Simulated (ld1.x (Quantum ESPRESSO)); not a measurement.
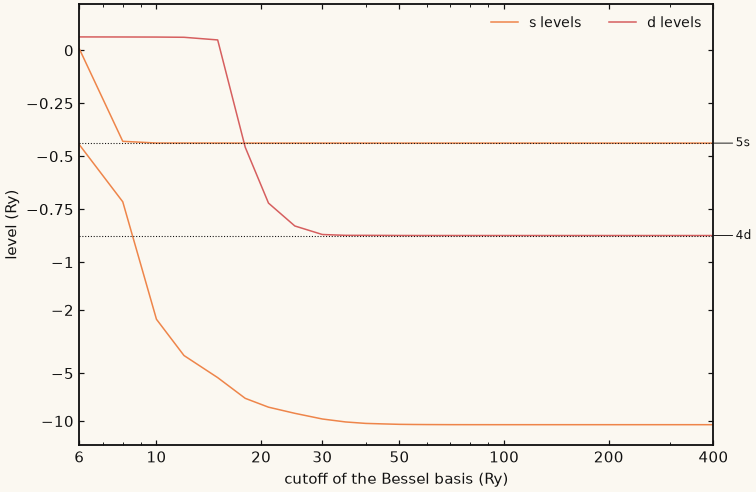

The pseudo-atom Hamiltonian at the reference potential is diagonalised in spherical Bessel functions (20 bohr box) up to the cutoff. Curves: the lowest levels of each channel that holds a bound state. Dotted lines: the all-electron valence levels.

Ld1.x (Quantum ESPRESSO) 7.5 input:

```
 &input
   title='Cd', zed=48., rel=1, dft='PZ', iswitch=3,
   config='[Kr] 4d10 5s2 5p0'
 /
 &inputp
   pseudotype=3, lpaw=.true., tm=.true., lloc=-1, rcloc=1.35,
   nlcc=.true., rcore=1.40,
   which_augfun='BESSEL', rmatch_augfun=1.50
 /
6
5S  1  0   2.00   0.00  1.55  2.00  0.0
5S  1  0   0.00   3.45  1.55  2.00  0.0
4P  2  1   6.00   0.00  1.30  1.60  0.0
5P  3  1   0.00   0.00  1.30  1.60  0.0
4D  3  2  10.00   0.00  1.55  1.80  0.0
4D  3  2   0.00   3.40  1.55  1.80  0.0
 &test
   configts(1)='4p6 4d10 5s2 5p0'
 /
```

**Is there a ghost state?**

Ghost state below the valence levels: s at -143.4 eV (p not tested). A ghost is a curve that settles on no dotted line: a bound state with no counterpart among the valence levels. In Ry: s -10.54.

**Read the all-electron valence levels.**

5s: -0.44 Ry; 4d: -0.87 Ry.

**Does the ghost need a high cutoff to show?**

The lowest s curve lies clearly below the lowest valence level of its channel from about 8 Ry on and ends at -10.54 Ry.

The potential isn't sound: its overlap operator has a negative eigenvalue, -0.28.

The run behind this took 2.7 s of wall time on one thread (processor not recorded). Launch command: `ld1.x < Cd.in > Cd.out`.
